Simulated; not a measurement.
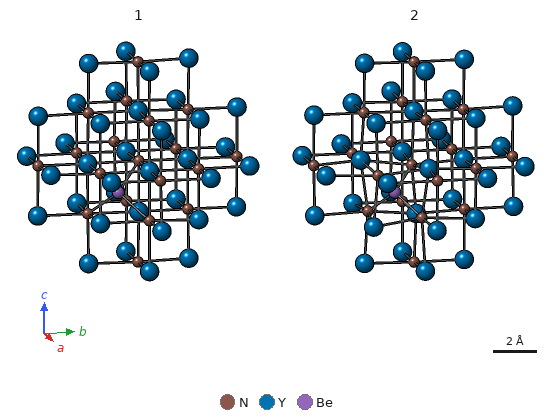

Two geometries of a defect cell of composition N₃₂Y₃₂Be, drawn at one scale. One is the start of a relaxation, the other its converged end. Style: ball-and-stick. Shown: the atoms within 5.8 Å of the atom that moves most (axes of the cell of the calculation (origin shifted)), slightly off an axis.

Computed with an electronic-structure code, DFT, PBEsol, PAW, plane waves. (plane-wave cutoff 420 eV; k-point mesh 1 × 1 × 1; mesh shifted by (0.25, 0.25, 0.25); collinear spin; atoms relaxed in a fixed cell; force threshold 0.03 eV/Å; at most 80 steps)

Q: Which of the two is the end point?

A: Structure 2 is the relaxed one. The atoms of the start lie slightly off their symmetric places, so part of the fall in energy undoes that. An N atom moves most: 0.28 Å roughly along [1 −1 −1]. Largest moves by element: N 0.28 Å, Y 0.25 Å, Be 0.03 Å. The lattice vectors keep their values. Near-neighbour distances that change, for instance: Y–Y 3.408 → 3.828 Å, Y–Y 3.441 → 3.841 Å, Y–Y 3.462 → 3.841 Å, Y–Y 3.487 → 3.841 Å. Bond angles that change, for instance: N–Y–N 91.0° → 76.2°, N–Y–N 89.7° → 76.1°, Y–N–Y 89.2° → 102.6°. The energy falls by 4.512 eV per cell of the calculation in 5 geometry steps. Largest force component: 3.6 eV/Å at the start, 0.022 eV/Å at the end. The program noted that the starting moments weren't kept.

Run time: the PBEsol relaxation behind this (65 atoms in its input) took 8.9 s of wall time on one NVIDIA GB200 GPU, with 8 threads of Arm Neoverse V2. Launch command: `dft run in.yaml --threads 8 --pin off --max-ram 118750MiB --runs-dir r --events-out ev --progress --plain --backend cuda --devices 0, --max-vram 170GiB`. The host was shared, and the program was a development build.
